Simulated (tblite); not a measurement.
# C$_{4}$H$_{6}$F$_{2}$: dissociation calculation

The run: dissociation calculation of C$_{4}$H$_{6}$F$_{2}$, SMILES CC=C(F)CF. Method and program: GFN2-xTB, R-SCC (tblite 0.8.0).

The geometry comes from this level: PBE0-D4/def2-TZVP.

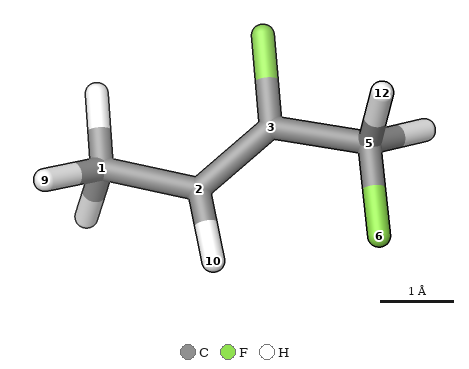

*The input geometry (stick view, seen at a tilt; atoms are numbered from 1 in the order of the input).*

Bond lengths as drawn: C–C 1.32 to 1.49 Å, C–F 1.35 to 1.37 Å and C–H 1.08 to 1.10 Å.

## Input (run.py)
```python
# GFN2-xTB bond snapping energies
import json
import numpy as np
from tblite.interface import Calculator
from tblite.interface import symbols_to_numbers

symbols = list(map(str, np.loadtxt("molecule.xyz", skiprows=2, usecols=0, dtype=str, ndmin=1)))
numbers = np.array(symbols_to_numbers(symbols))
positions = np.loadtxt("molecule.xyz", skiprows=2, usecols=(1, 2, 3), ndmin=2) / 0.52917721

def run(atoms, charge, uhf):
    calc = Calculator("GFN2-xTB", numbers[atoms], positions[atoms], charge=charge, uhf=uhf)
    calc.set("verbosity", 0)
    return calc.singlepoint()

res = run(list(range(len(numbers))), 0, 0)
a, b = [0, 1, 2, 4, 5, 6, 7, 8, 9, 10, 11], [3]  # atoms on either side of the bond
channels = [[0, 1, 0, 1], [1, 0, -1, 0], [-1, 0, 1, 0]]  # charge and unpaired electrons of a, then of b
print(f"whole molecule: E = {res.get('energy'):.8f} Eh")
print("fragment a:", " ".join(symbols[i] for i in a), "  fragment b:", " ".join(symbols[i] for i in b))
de = []
for qa, na, qb, nb in channels:
    ea, eb = run(a, qa, na).get("energy"), run(b, qb, nb).get("energy")
    de.append(float(ea + eb - res.get("energy")))
    print(f"a({qa:+d}, {na}) + b({qb:+d}, {nb}): E(a) = {ea:.6f}, E(b) = {eb:.6f} Eh, snapping energy {de[-1] * 627.5095:.3f} kcal/mol")
out = {k: np.asarray(res.get(k)).tolist() for k in ("energy", "gradient", "charges", "dipole", "orbital-energies", "orbital-occupations")}
out.update(symbols=symbols, positions=(positions * 0.529177210903).tolist(), snap=de)
json.dump(out, open("results.json", "w"))
```

## File molecule.xyz
```
12

C     -0.483600    -1.739600    -0.769400
C      0.289200    -0.559400    -0.294400
C     -0.228300     0.511600     0.276400
F     -1.553500     0.638700     0.488300
C      0.480300     1.724300     0.774100
F      1.833000     1.621100     0.570800
H     -1.551400    -1.621500    -0.587100
H     -0.333700    -1.895700    -1.841700
H     -0.148200    -2.651200    -0.266400
H      1.366400    -0.551900    -0.414500
H      0.112700     2.614700     0.251300
H      0.294300     1.853600     1.846400
```

Hardware: 1 thread of Intel Xeon @ 2.50GHz (Skylake/Cascade Lake), 189 GiB of memory available, shared host.

Run as:
```bash
python run.py
```

## The program's output
```
whole molecule: E = -21.06106136 Eh
fragment a: C C C C F H H H H H H   fragment b: F
a(+0, 1) + b(+0, 1): E(a) = -16.225812, E(b) = -4.619340 Eh, snapping energy 135.485 kcal/mol
a(+1, 0) + b(-1, 0): E(a) = -15.741876, E(b) = -4.909636 Eh, snapping energy 256.996 kcal/mol
a(-1, 0) + b(+1, 0): E(a) = -16.419371, E(b) = -3.708371 Eh, snapping energy 585.667 kcal/mol
```

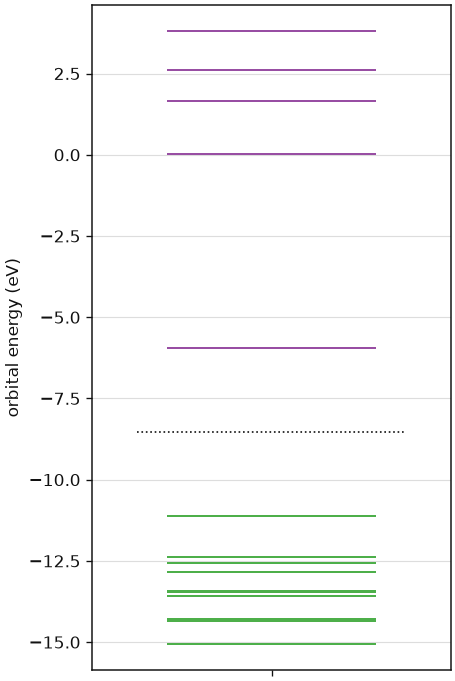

*Orbital energies near the frontier; the dotted line parts filled from empty levels, and levels within 0.02 eV of each other stand side by side.*

Highest filled −11.13 eV, lowest empty −5.95 eV, 5.18 eV apart.

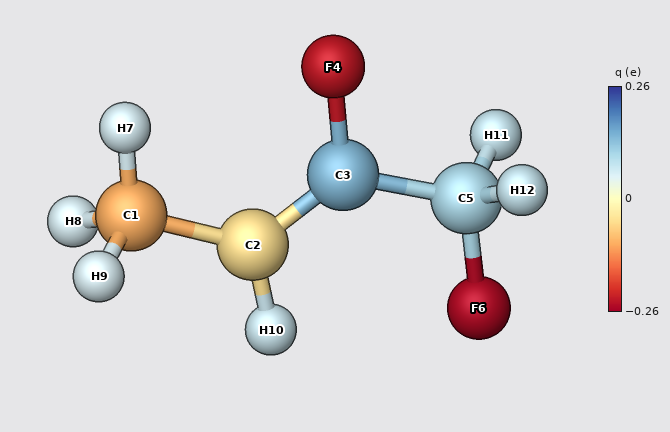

*Mulliken charges, as the colour of each atom (ball-and-stick view, seen at a tilt; atoms are numbered from 1 in the order of the input).*

By element: C −0.10 to +0.14, F −0.25 to −0.23 and H +0.05 to +0.07 e.

## Results in brief

```json
{"quantity": "outcome", "value": "converged"}
{"quantity": "total energy", "value": "−21.061061 hartree"}
{"quantity": "basis functions", "value": "30"}
{"quantity": "largest force", "value": "0.469 eV/Å"}
{"quantity": "HOMO", "value": "−11.13 eV"}
{"quantity": "LUMO", "value": "−5.95 eV"}
{"quantity": "dipole moment", "value": "0.61 D"}
{"quantity": "peak memory", "value": "0.069 GiB"}
```

Run time: the tblite run behind this (12 atoms in its input) took 0.39 s of wall time on one thread of Intel Xeon at 2.5 GHz (Skylake/Cascade Lake). The machine was shared, so the time is rough.
